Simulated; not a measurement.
**Single-point calculation of Ga4N4Cl**

The run: single-point calculation of Ga4N4Cl (slab, 9 atoms in the cell). Method and program: DFT, PBE, dispersion d3bj, plane waves, PAW, PAW set soft_1, spin-polarised.

Figures and captions count atoms from 1; the log counts them from 0 in places.

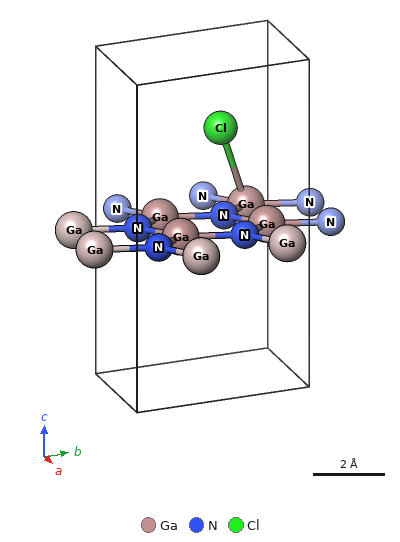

Figure 1. The structure as given in the input (ball-and-stick view of the cell of the calculation, with the vacuum cut short, seen slightly off an axis; neighbours outside the cell are drawn fainter).

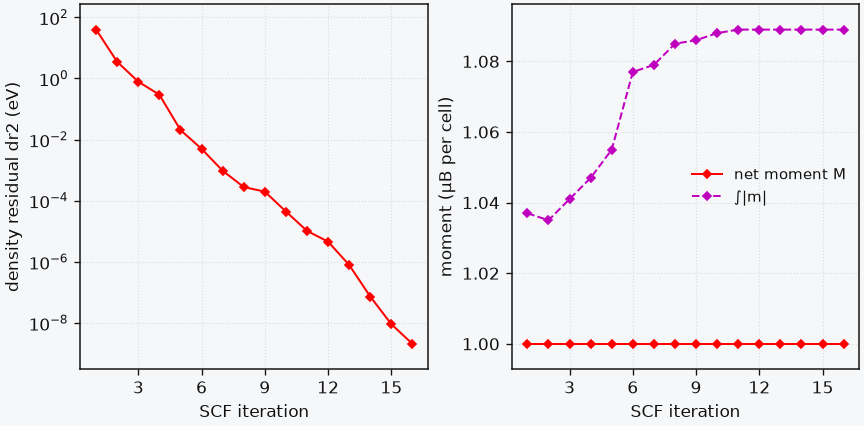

Figure 2. Convergence of the self-consistent field: density residual dr2 and magnetic moment against the SCF iteration. The residual falls at every step. The net moment stays at 1.0 μB per cell.

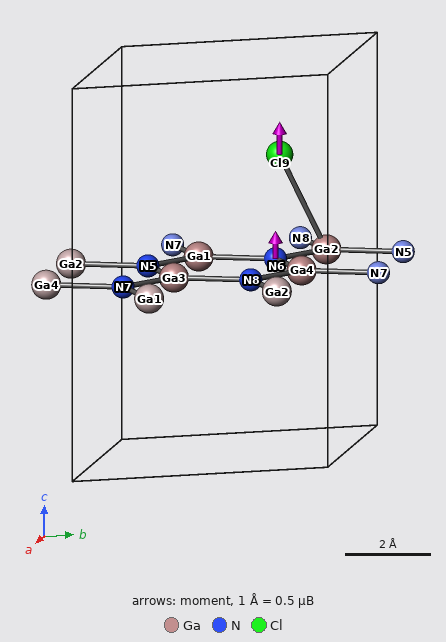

Figure 3. Magnetic moments of the sites as pink arrows (ball-and-stick view of the cell of the calculation, with the vacuum cut short, seen slightly off an axis; neighbours outside the cell are drawn fainter; atoms are numbered from 1 in the order of the input); small moments hardly show. The run is collinear, so the axis drawn is arbitrary. Site moments: Cl9 (0.39 μB); N6 (0.34 μB). They are counted near the atoms and needn't add up to the moment of the cell.

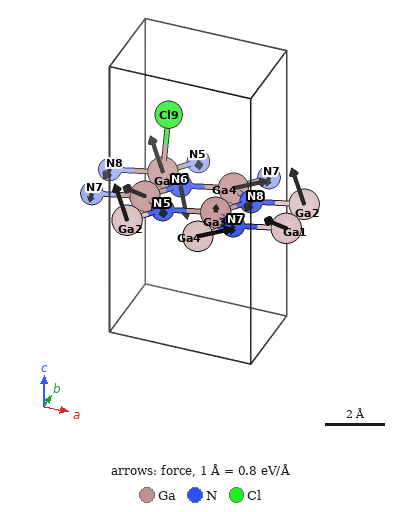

Figure 4. Forces on the atoms as black arrows (ball-and-stick view of the cell of the calculation, with the vacuum cut short, seen slightly off an axis; neighbours outside the cell are drawn fainter; atoms are numbered from 1 in the order of the input); the smallest are left out. The largest act on Ga2 (1.24 eV/Å); Ga1 (1.05 eV/Å); Ga4 (1.04 eV/Å); N6 (0.98 eV/Å), among others. The geometry is not a stationary point of this energy.

The input that produced these results follows, with the program's output.

## The input
```yaml
crystal:
  lattice:
    - [6.413145719, -1.0e-10, 0.0]
    - [-3.2065728594, 5.5539471108, 0.0]
    - [0.0, 0.0, 15.5]
  atoms:
    - { symbol: Ga, position: [0.1666666667, 0.3333333333, 0.2580645161] }
    - { symbol: Ga, position: [0.1666666667, 0.8333333333, 0.2580645161] }
    - { symbol: Ga, position: [0.6666666667, 0.3333333333, 0.2580645161] }
    - { symbol: Ga, position: [0.6666666667, 0.8333333333, 0.2580645161] }
    - { symbol: "N", position: [0.3333333333, 0.1666666667, 0.2580645161] }
    - { symbol: "N", position: [0.3333333333, 0.6666666667, 0.2580645161] }
    - { symbol: "N", position: [0.8333333333, 0.1666666667, 0.2580645161] }
    - { symbol: "N", position: [0.8333333333, 0.6666666667, 0.2580645161] }
    - { symbol: Cl, position: [0.25, 0.6666666667, 0.4141054852], spin: 1.0 }
basis:
  ecutrho_ratio: 8
kpoints:
  mp_grid: { grid: [6, 6, 1] }
hamiltonian:
  xc: pbe
  pseudopotentials: { kind: paw, paw: { folder: soft_1 } }
  dispersion: d3bj
scf:
  occupations: { method: gaussian, width: 0.05 }
  lower_state_search: light
output:
  forces: true
  eigenvalues: true
magnetization:
  spin_polarized: true
efield:
  axis: 3
  dipole_correction: true
  ramp_width: 0.04
```

Launch command:
```bash
dft run input.yaml --threads 2 --pin off --max-ram 6144MiB --backend cpu --events-out ev --progress --plain --runs-dir out
```

## Log
```
Engine: dft, aarch64-unknown-linux-gnu
Pseudopotentials: kind: paw
Pseudopotential: Ga, paw, valence charge 13, recommended cutoff 420 eV (normal), [file]
Pseudopotential: N, paw, valence charge 5, recommended cutoff 420 eV (normal), [file]
Pseudopotential: Cl, paw, valence charge 7, recommended cutoff 420 eV (normal), [file]
Functional definition: PBE
  parameter kappa = 0.804
  parameter beta = 0.06672455060314922
  exchange = pbe_x(kappa = kappa, mu = beta*pi^2/3)
  correlation = pbe_c(beta = beta)
Crystal: 9 atoms, lattice volume = 552.083 Å³
Basis set: ecut = 420 eV, 10863 PW (Γ), exchange–correlation on 128×128×300 points (8 copies of the dense FFT grid, shifted against one another)
Bands: 49, of which v1, the nominal top of the filled ones, is band 40 counted from 1 (39 counted from 0)
Symmetry: 1 space group operations
k-points: 20 of 36 (time reversal used)
Non-local potential: Ga, projectors of the file, l = 0: 2, l = 1: 2, l = 2: 3, l = 3: 1
Non-local potential: N, projectors of the file, l = 0: 2, l = 1: 2, l = 2: 1
Non-local potential: Cl, projectors of the file, l = 0: 2, l = 1: 2, l = 2: 1
PAW form: soft (Blöchl's): semilocal exchange-correlation on the pseudo side does not see the compensation charge
PAW one-centre angular grid: Ga, 590 points (default); XC on 64 Gauss nodes
PAW one-centre angular grid: N, 110 points (default); XC on 64 Gauss nodes
PAW one-centre angular grid: Cl, 110 points (default); XC on 64 Gauss nodes
Initial density: superposition of atomic densities (neutral atoms: chi_scale 0, normalization atom)
Starting moments: Σ|m| = 1 μB on 1 of 9 sites
Initial wavefunctions: pseudopotential atomic-orbital guess
Functional: x = pbe(κ = 0.804, μ = 0.2195149727645171), c = pbe(β = 0.06672455060314922)
SCF iter   1: F=—  HF=-17759.152899 eV  |F-HF|=—  |Δ(HF+E_count)|=         —  Δρ=3.86e-2 (↑3.86e-2 ↓3.76e-2)  dr2=3.97e1  dr2_m=1.90e-1  M=1.000 μB ∫|m|=1.037 μB  β_m=0.30  ethr=3.10e-3  p=0.000 e·Å  D=6.62e-9 V/Å  ΔV_dip=-0.00 eV  dr2_dipole=6.21e-4  V_vac-E_F(+/−)=8.14/8.14 eV  ⟨swp⟩=7.1  Hψ=8698  notcnv=0  defer=2
efield: sawtooth ramp at fractional position 0.8161 (placed from the atoms, in the widest stretch of the axis that holds none; the zero of the levels goes with the place), width 0.0400; the density the first Hamiltonian is built on has a dipole p = 0.000 e·Å; the dipole correction subtracts the counter field D = 6.62e-9 V/Å, which shifts the + side's vacuum level by -0.00 eV against the − side's; the planar-averaged density in the ramp window peaks in size at 2.6e-6 e/Å³
preconditioner: auto → Resta (q_TF=auto, 1.973 Å⁻¹)  ε∞=1.9  [insulator: Δε(μ)=0.611 eV  Ē_g=14.788 eV  σ=0.050 eV  W_gap=1.00  n_scr=56 (ndim 8)  ℏωp=14.0 eV  f_vac=0.667  D(μ)=0.00/eV (n_scr^D=0)  ε∞_Penn≈1.9  vacuum switching on, ρ_ref=1.6e-2 e/Å³]
spin=Collinear: Resta preconditioning applied to the charge; magnetization (m = ρ↑ − ρ↓) channel mixes plain (no charge-response kernel on spin).
SCF iter   2: F=—  HF=-17749.418541 eV  |F-HF|=—  |Δ(HF+E_count)|=    9.73e0  Δρ=1.52e-2 (↑1.28e-2 ↓1.52e-2)  dr2=3.48e0  dr2_m=2.35e-1  M=1.000 μB ∫|m|=1.035 μB  β_m=0.30  ethr=3.10e-3  p=-0.022 e·Å  D=-7.22e-3 V/Å  ΔV_dip=0.11 eV  dr2_dipole=1.46e-1  V_vac-E_F(+/−)=6.79/6.67 eV  ⟨swp⟩=3.4  Hψ=4702  notcnv=0  defer=80  κ⁻¹=1.0e0(r=1)
SCF iter   3: F=—  HF=-17748.856847 eV  |F-HF|=—  |Δ(HF+E_count)|=   5.62e-1  Δρ=9.22e-3 (↑8.57e-3 ↓9.22e-3)  dr2=7.84e-1  dr2_m=8.69e-2  M=1.000 μB ∫|m|=1.041 μB  β_m=0.30  ethr=3.10e-3  p=-0.246 e·Å  D=-8.08e-2 V/Å  ΔV_dip=1.25 eV  dr2_dipole=3.03e-3  V_vac-E_F(+/−)=6.80/5.54 eV  ⟨swp⟩=3.0  Hψ=3163  notcnv=0  defer=84  κ⁻¹=5.2e-2(r=2)
SCF iter   4: F=—  HF=-17748.830540 eV  |F-HF|=—  |Δ(HF+E_count)|=   2.63e-2  Δρ=6.55e-3 (↑5.40e-3 ↓6.55e-3)  dr2=2.93e-1  dr2_m=5.37e-2  M=1.000 μB ∫|m|=1.047 μB  β_m=0.30  ethr=9.92e-4  p=-0.294 e·Å  D=-9.65e-2 V/Å  ΔV_dip=1.50 eV  dr2_dipole=2.23e-3  V_vac-E_F(+/−)=6.62/5.13 eV  ⟨swp⟩=2.0  Hψ=2247  notcnv=0  defer=84  κ⁻¹=5.3e-3(r=3)
SCF iter   5: F=—  HF=-17748.838230 eV  |F-HF|=—  |Δ(HF+E_count)|=   7.69e-3  Δρ=2.78e-3 (↑2.54e-3 ↓2.78e-3)  dr2=2.05e-2  dr2_m=2.94e-2  M=1.000 μB ∫|m|=1.055 μB  β_m=1.00  ethr=3.71e-4  p=-0.368 e·Å  D=-1.21e-1 V/Å  ΔV_dip=1.87 eV  dr2_dipole=1.79e-4  V_vac-E_F(+/−)=6.57/4.70 eV  ⟨swp⟩=3.7  Hψ=3035  notcnv=0  defer=84  κ⁻¹=4.4e-4(r=4)
SCF iter   6: F=—  HF=-17748.866340 eV  |F-HF|=—  |Δ(HF+E_count)|=   2.81e-2  Δρ=9.51e-4 (↑7.07e-4 ↓9.51e-4)  dr2=4.98e-3  dr2_m=2.67e-3  M=1.000 μB ∫|m|=1.077 μB  β_m=0.30  ethr=2.60e-5  p=-0.369 e·Å  D=-1.21e-1 V/Å  ΔV_dip=1.88 eV  dr2_dipole=7.12e-4  V_vac-E_F(+/−)=6.53/4.65 eV  ⟨swp⟩=2.1  Hψ=3922  notcnv=0  defer=84  κ⁻¹=2.3e-5(r=5)
SCF iter   7: F=—  HF=-17748.867926 eV  |F-HF|=—  |Δ(HF+E_count)|=   1.59e-3  Δρ=5.61e-4 (↑5.61e-4 ↓5.27e-4)  dr2=9.54e-4  dr2_m=1.16e-3  M=1.000 μB ∫|m|=1.079 μB  β_m=1.00  ethr=6.30e-6  p=-0.382 e·Å  D=-1.25e-1 V/Å  ΔV_dip=1.94 eV  dr2_dipole=2.33e-6  V_vac-E_F(+/−)=6.56/4.62 eV  ⟨swp⟩=2.0  Hψ=2425  notcnv=0  defer=84  κ⁻¹=6.7e-6(r=6)
SCF iter   8: F=—  HF=-17748.869555 eV  |F-HF|=—  |Δ(HF+E_count)|=   1.63e-3  Δρ=2.18e-4 (↑2.18e-4 ↓1.07e-4)  dr2=2.80e-4  dr2_m=8.91e-5  M=1.000 μB ∫|m|=1.085 μB  β_m=0.30  ethr=1.21e-6  p=-0.391 e·Å  D=-1.28e-1 V/Å  ΔV_dip=1.98 eV  dr2_dipole=1.62e-5  V_vac-E_F(+/−)=6.57/4.59 eV  ⟨swp⟩=2.0  Hψ=3456  notcnv=0  defer=84  κ⁻¹=9.5e-7(r=7)
SCF iter   9: F=—  HF=-17748.870210 eV  |F-HF|=—  |Δ(HF+E_count)|=   6.55e-4  Δρ=1.94e-4 (↑1.06e-4 ↓1.94e-4)  dr2=1.98e-4  dr2_m=1.04e-4  M=1.000 μB ∫|m|=1.086 μB  β_m=1.20  ethr=3.54e-7  p=-0.386 e·Å  D=-1.27e-1 V/Å  ΔV_dip=1.96 eV  dr2_dipole=2.45e-5  V_vac-E_F(+/−)=6.56/4.60 eV  ⟨swp⟩=2.1  Hψ=3456  notcnv=0  defer=84
Mixer restart at iter 9: flushing history
spin-set hold released at iteration 9 (site moments contracting): the magnetisation degrees of freedom join the quasi-Newton model from the next iteration; the mixer history was flushed
SCF iter  10: F=—  HF=-17748.870448 eV  |F-HF|=—  |Δ(HF+E_count)|=   2.38e-4  Δρ=4.46e-5 (↑4.46e-5 ↓3.86e-5)  dr2=4.43e-5  dr2_m=2.06e-6  M=1.000 μB ∫|m|=1.088 μB  β_m=1.20  ethr=2.50e-7  p=-0.389 e·Å  D=-1.27e-1 V/Å  ΔV_dip=1.98 eV  dr2_dipole=4.99e-6  V_vac-E_F(+/−)=6.57/4.59 eV  ⟨swp⟩=2.0  Hψ=3430  notcnv=0  defer=84  κ⁻¹=1.0e0(r=1)
density mixer auto → broyden: gapped, with many states about μ (density of states about μ 0.29 of a free-electron gas's, 56 screened modes)
SCF iter  11: F=—  HF=-17748.870727 eV  |F-HF|=—  |Δ(HF+E_count)|=   2.79e-4  Δρ=2.87e-5 (↑2.50e-5 ↓2.87e-5)  dr2=1.03e-5  dr2_m=5.43e-7  M=1.000 μB ∫|m|=1.089 μB  β_m=1.20  ethr=5.60e-8  p=-0.390 e·Å  D=-1.28e-1 V/Å  ΔV_dip=1.98 eV  dr2_dipole=6.99e-8  V_vac-E_F(+/−)=6.57/4.59 eV  ⟨swp⟩=2.0  Hψ=3487  notcnv=0  defer=84  κ⁻¹=8.6e-2(r=2)
SCF iter  12: F=—  HF=-17748.870825 eV  |F-HF|=—  |Δ(HF+E_count)|=   9.83e-5  Δρ=1.76e-5 (↑1.59e-5 ↓1.76e-5)  dr2=4.57e-6  dr2_m=2.54e-7  M=1.000 μB ∫|m|=1.089 μB  β_m=1.20  ethr=1.30e-8  p=-0.390 e·Å  D=-1.28e-1 V/Å  ΔV_dip=1.98 eV  dr2_dipole=2.05e-7  V_vac-E_F(+/−)=6.57/4.59 eV  ⟨swp⟩=2.0  Hψ=3439  notcnv=0  defer=84  κ⁻¹=9.1e-3(r=3)
SCF iter  13: F=—  HF=-17748.870923 eV  |F-HF|=—  |Δ(HF+E_count)|=   9.80e-5  Δρ=7.04e-6 (↑6.76e-6 ↓7.04e-6)  dr2=7.89e-7  dr2_m=1.97e-8  M=1.000 μB ∫|m|=1.089 μB  β_m=1.20  ethr=5.78e-9  p=-0.390 e·Å  D=-1.28e-1 V/Å  ΔV_dip=1.98 eV  dr2_dipole=3.54e-8  V_vac-E_F(+/−)=6.57/4.58 eV  ⟨swp⟩=2.1  Hψ=3460  notcnv=0  defer=84  κ⁻¹=1.4e-3(r=4)
SCF iter  14: F=—  HF=-17748.870932 eV  |F-HF|=—  |Δ(HF+E_count)|=   8.59e-6  Δρ=2.79e-6 (↑2.12e-6 ↓2.79e-6)  dr2=7.31e-8  dr2_m=2.73e-9  M=1.000 μB ∫|m|=1.089 μB  β_m=1.20  ethr=1.27e-10  p=-0.391 e·Å  D=-1.28e-1 V/Å  ΔV_dip=1.98 eV  dr2_dipole=1.47e-9  V_vac-E_F(+/−)=6.57/4.58 eV  ⟨swp⟩=15.5  Hψ=12329  notcnv=0  κ⁻¹=1.5e-4(r=5)
SCF iter  15: F=—  HF=-17748.870932 eV  |F-HF|=—  |Δ(HF+E_count)|=   4.08e-7  Δρ=1.06e-6 (↑9.80e-7 ↓1.06e-6)  dr2=9.12e-9  dr2_m=3.56e-10  M=1.000 μB ∫|m|=1.089 μB  β_m=1.20  ethr=9.26e-11  p=-0.391 e·Å  D=-1.28e-1 V/Å  ΔV_dip=1.98 eV  dr2_dipole=9.06e-12  V_vac-E_F(+/−)=6.57/4.58 eV  ⟨swp⟩=4.7  Hψ=5991  notcnv=0  κ⁻¹=2.9e-5(r=6)
SCF iter  16: F=-17748.870933 eV  HF=-17748.870932 eV  |F-HF|=5.99e-8  |Δ(HF+E_count)|=   2.83e-7  Δρ=4.79e-7 (↑3.96e-7 ↓4.79e-7)  dr2=2.07e-9  dr2_m=1.73e-10  M=1.000 μB ∫|m|=1.089 μB  ethr=1.15e-11  p=-0.391 e·Å  D=-1.28e-1 V/Å  ΔV_dip=1.98 eV  dr2_dipole=7.29e-11  V_vac-E_F(+/−)=6.57/4.58 eV  ⟨swp⟩=4.5  Hψ=6231  notcnv=0
SCF 1 converged in 16 iterations: F = -17748.870933 eV  dr2 = 2.07e-9
  greatest PAW one-centre occupation: 0.996 electrons in one spin orbital (limit 2), on the Ga atom at site 3 (counted from 0), in its partial waves of l = 2
this state was not tested for a lower state beside it, because the mixer in use, unlike msr1, does not test its closes by its own steps (another_mixer; see scf.mixing.algorithm and scf.lower_state_search)
SCF converged after 16 iterations
Magnetization: 1.0000 μB (40.0000 up, 39.0000 down)
Absolute magnetization: 1.0902 μB (∫|ρ↑−ρ↓|, with the PAW one-centre terms)
Spin contamination: 0.0039 ħ² per cell (⟨S²⟩ above its minimum at these occupations)
Per-site moments (μB) at R_I (Å): [(0.0010153474603208528, 0.7636677274296377), (0.00038888928773236263, 0.763667727429638), (0.00030387706925090024, 0.7636677274296382), (0.0018855751571963024, 0.7636677274296383), (0.005051984662558312, 0.7636677274296377), (0.3375811745489632, 0.763667727429638), (0.009490352881063611, 0.7636677274296382), (0.009566369943734054, 0.7636677274296383), (0.3931849910191458, 1.0217525511318468)]
Free energy (F): -17748.870933 eV
Harris-Foulkes:  -17748.870932 eV  (|F-HF|=5.99e-8)
Internal energy: -17748.870933 eV  (E = F + TS)
E sigma→0 (E₀):  -17748.870933 eV
Fermi energy:    -2.715707 eV
Dipole field:    D = -0.128019 V/Å  (p = -0.390587 e·Å, saw-weighted, corrected)
Work function:   Φ+ = 6.5685 eV   Φ− = 4.5842 eV
Levels:          The Fermi level and band energies are counted from a zero that moves with the ramp; work functions are not
--- Per-component energies (eV) ---
  E_band       = -994.458864
  E_kinetic    = 1105.213549
  E_local      = -35287.084088  (includes V_loc(G=0)·N_el)
  E_nonlocal   = -191.461753
  E_hartree    = 17876.892288
  E_xc         = -591.439018
  E_vxc        = -632.239816  (∫ρ·V_xc dr)
  E_paw        = -9149.161308  (= ΣΔE_a)
  E_vpaw       = -1732.652364  (= ΣTr[D̂ρ^β])
  E_aug_tail   = -0.000187  (compensation charges beyond the density's cutoff)
  E_efield     = 0.025001  (sawtooth field / dipole correction)
  E_vefield    = -10.013030  (∫n·V_field dr)
  E_ewald      = 8489.033806
  E_disp       = -0.889223  (pairwise vdW)
  E_smearing   = -0.000000  (= −TS)
  E_closure    = 0.000000  (closes the sum)
  Σ components = -17748.870933   (vs F -17748.870933, Δ=0.00e0)
--- Forces (eV/Å), atoms counted from 1 ---
  atom   1  Ga     0.00110177    -0.94387650     0.46129543
  atom   2  Ga    -0.82800312     0.42209958     0.82006584
  atom   3  Ga    -0.01134883     0.04221447     0.22630262
  atom   4  Ga     0.88927511     0.45735520     0.28219266
  atom   5  N     -0.03981124     0.10409538    -0.27843496
  atom   6  N      0.28379954    -0.03313407    -0.93414864
  atom   7  N     -0.02169445    -0.08475915    -0.25227741
  atom   8  N     -0.22945230    -0.00416720    -0.34079807
  atom   9  Cl    -0.04386899     0.04017177     0.01588355
  max |Σ_I F_I| component: 8.10e-5 eV/Å
--- Band table (eV; the first three rows and the last of 40) ---
  k-point 0 ↑: bands = ["-19.0308", "-18.2580", "-17.9607", "-17.9420", "-16.8369", "-16.7887", "-16.7719", "-16.7358", "-16.6905", "-16.6665", "-16.6477", "-16.6160", "-16.5971", "-16.5523", "-16.5327", "-16.5026", "-16.4305", "-16.4099", "-16.3920", "-16.3778", "-16.3737", "-15.7253", "-14.9047", "-14.5748", "-14.5535", "-9.6300", "-9.6262", "-9.2840", "-6.8002", "-5.6523", "-5.6502", "-5.3430", "-5.0003", "-4.4909", "-4.2828", "-3.7020", "-3.6943", "-3.5251", "-3.4555", "-3.3209", "-0.9014", "1.5179", "1.6372", "1.6889", "1.7374", "1.9206", "2.0220", "2.1883", "2.7869"]
  k-point 1 ↑: bands = ["-19.0000", "-18.2474", "-17.9617", "-17.9459", "-16.8349", "-16.7923", "-16.7599", "-16.7450", "-16.6988", "-16.6622", "-16.6464", "-16.6192", "-16.6017", "-16.5623", "-16.5323", "-16.5154", "-16.4371", "-16.4176", "-16.4006", "-16.3792", "-16.3756", "-15.6978", "-14.9571", "-14.6464", "-14.5672", "-9.4887", "-9.3729", "-9.0324", "-6.7583", "-5.9496", "-5.7935", "-5.3878", "-5.0191", "-4.5365", "-4.3734", "-4.1592", "-3.8401", "-3.6344", "-3.4675", "-3.3011", "-0.4641", "1.5951", "1.7007", "1.7560", "1.8653", "2.0927", "2.3438", "2.4596", "2.9088"]
  k-point 2 ↑: bands = ["-18.9345", "-18.2200", "-17.9920", "-17.9337", "-16.8335", "-16.8018", "-16.7719", "-16.7309", "-16.6968", "-16.6537", "-16.6429", "-16.6298", "-16.6125", "-16.5858", "-16.5495", "-16.5311", "-16.4509", "-16.4330", "-16.4117", "-16.3833", "-16.3785", "-15.6090", "-15.1732", "-14.7199", "-14.5636", "-9.1532", "-8.9126", "-8.2043", "-6.6723", "-6.5879", "-6.3437", "-5.5415", "-5.1596", "-5.0535", "-4.5377", "-4.2054", "-4.1552", "-3.8766", "-3.4738", "-3.2984", "0.3167", "1.4979", "1.8156", "1.9311", "2.1618", "2.3964", "3.0020", "3.1388", "3.2627"]
  k-point 19 ↓: bands = ["-18.5464", "-18.1726", "-18.0239", "-17.9050", "-16.7909", "-16.7797", "-16.7609", "-16.7101", "-16.6902", "-16.6457", "-16.6349", "-16.6237", "-16.5923", "-16.5859", "-16.5636", "-16.5447", "-16.4765", "-16.4113", "-16.3873", "-16.3752", "-16.1174", "-15.3877", "-15.2841", "-14.6266", "-14.5429", "-8.8407", "-8.5811", "-7.2311", "-6.7765", "-6.6741", "-6.6624", "-5.7787", "-5.0544", "-4.8248", "-4.4775", "-4.2409", "-4.0548", "-3.8718", "-3.4060", "-2.2004", "1.0626", "1.1258", "2.0087", "2.0524", "2.3725", "2.6415", "3.3965", "3.4419", "3.5363"]
```

## Results in brief

| quantity | value |
| --- | --- |
| outcome | converged |
| electrons treated | 79 |
| free energy | −17748.8709 eV |
| Fermi energy | −2.716 eV |
| gap on the k-point mesh | 0.96 eV |
| net moment of the cell | 1.00 μB |
| integrated absolute moment | 1.09 μB |
| largest force (length of the vector) | 1.239 eV/Å |
| hardware | 2 threads of Arm Neoverse N1, 98 GiB of memory available, shared host |
| wall time | 2.6 min (CPU time 5.2 min) |
| peak memory | 1.6 GiB |

## Remarks

Settings chosen away from the usual ones: basis.ecutrho_ratio set to 8; scf.lower_state_search set to light; basis.ecutwfc removed. The program warns: the state was not tested for a lower one.
